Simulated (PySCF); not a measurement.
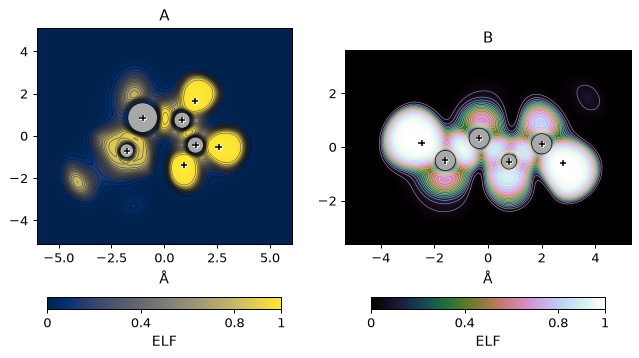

The electron localisation function of 2 systems, each on a plane through atoms (crosses mark nuclei in the plane; grey discs cover the cores).

The calculation used PBE0/def2-SVPD, SCF density, gas phase in PySCF 2.14.0.

System 1: C₄H₈O₂ (ethoxyacetaldehyde), the plane of atoms C1, C2 and O3. Geometry: PBE0-D3(BJ)/def2-SVP.

```yaml
atoms:
  - { symbol: C, position_ang: [1.8917, -0.8080, 0.7412] }
  - { symbol: C, position_ang: [0.4922, -0.2494, 0.6935] }
  - { symbol: O, position_ang: [0.3608, 0.5531, -0.4543] }
  - { symbol: C, position_ang: [-0.9093, 1.0919, -0.6136] }
  - { symbol: C, position_ang: [-1.9142, 0.0867, -1.1384] }
  - { symbol: O, position_ang: [-3.1039, 0.2285, -1.0810] }
  - { symbol: H, position_ang: [2.0912, -1.4268, -0.1459] }
  - { symbol: H, position_ang: [2.6289, 0.0080, 0.7617] }
  - { symbol: H, position_ang: [2.0307, -1.4281, 1.6387] }
  - { symbol: H, position_ang: [-0.2525, -1.0724, 0.6820] }
  - { symbol: H, position_ang: [0.2784, 0.3538, 1.5997] }
  - { symbol: H, position_ang: [-0.8412, 1.8952, -1.3691] }
  - { symbol: H, position_ang: [-1.3104, 1.5526, 0.3115] }
  - { symbol: H, position_ang: [-1.4387, -0.8048, -1.6318] }
```

System 2: C₄H₁₀FNSi₂, the plane of atoms H9, C1 and H10. Geometry: PBE0-D3(BJ)/def2-SVP.

```xyz
18

C     2.0924   -0.1263   -1.2427
C     1.9534   -0.3733    0.0658
Si    0.4937    0.2581    1.0495
C    -0.8469   -1.0556    1.3062
C    -1.7760   -1.0242    0.0753
Si   -1.8945    0.7396   -0.5607
F    -1.8474    0.7508   -2.1943
N    -0.4560    1.4017    0.1213
H     1.3593    0.4814   -1.7867
H     2.9331   -0.5162   -1.8279
H     2.7158   -0.9894    0.5627
H     0.9817    0.8437    2.3371
H    -1.4073   -0.7802    2.2161
H    -0.4335   -2.0613    1.4854
H    -1.3298   -1.6005   -0.7549
H    -2.7573   -1.4826    0.2760
H    -3.1256    1.5126   -0.2385
H    -0.1447    2.3505   -0.0555
```

> Which map belongs to which system?

Panel A is system 2, C₄H₁₀FNSi₂: the plane holds C, Si, N and H. C–C (1.34 Å): the ELF peaks at about 0.90 between the atoms; a short, multiple covalent bond. Panel B is system 1, C₄H₈O₂: the plane holds C, O and H. C–C (1.51 Å): the ELF peaks at about 0.95 between the atoms (a shared electron pair).

Of two timed runs behind this (TDDFT PBE0/def2-SVPD; inputs of 14 to 18 atoms), the shorter took 26 s of wall time and the longer 56 s, on one thread of Intel Xeon Platinum 8581C or Intel Xeon at 2.6 GHz. The hosts were shared with other jobs, which can slow a run.
